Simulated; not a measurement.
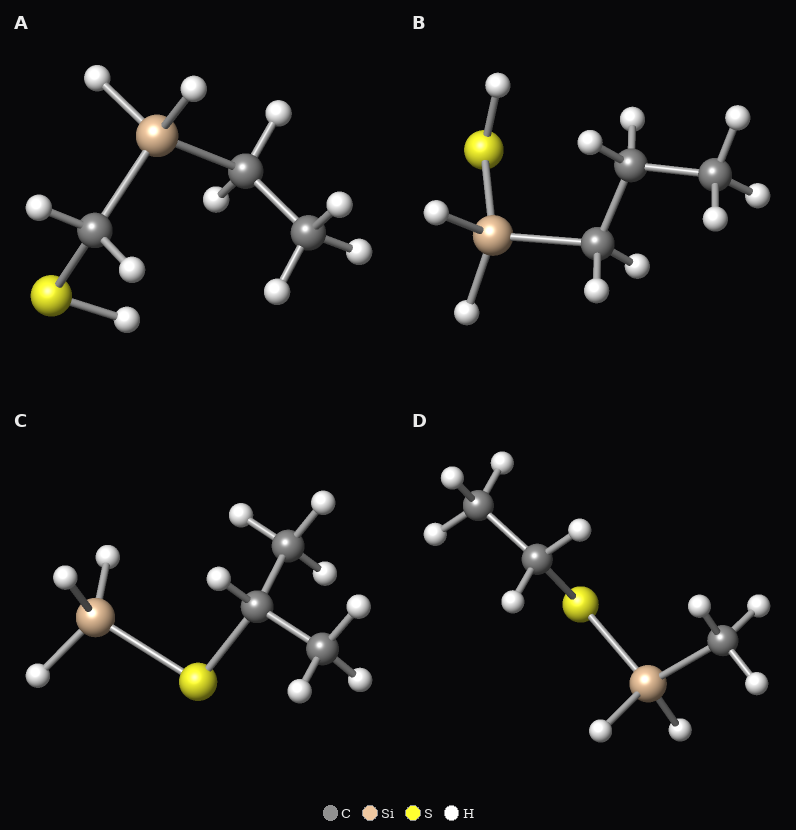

(Drawn from a calculation with the program.)

**Match each picture to its SMILES.**
(1) CCC[SiH2]S
(2) CCS[SiH2]C
(3) CC(C)S[SiH3]
(4) CC[SiH2]CS

A is (4), B is (1), C is (3), D is (2).

Run times: 4 timed runs behind this took 12 to 18 s of wall time each, on 2 threads of AMD EPYC 7R13, plus one NVIDIA H100 GPU for 3 of the runs. Shared hosts and GPUs; development build.
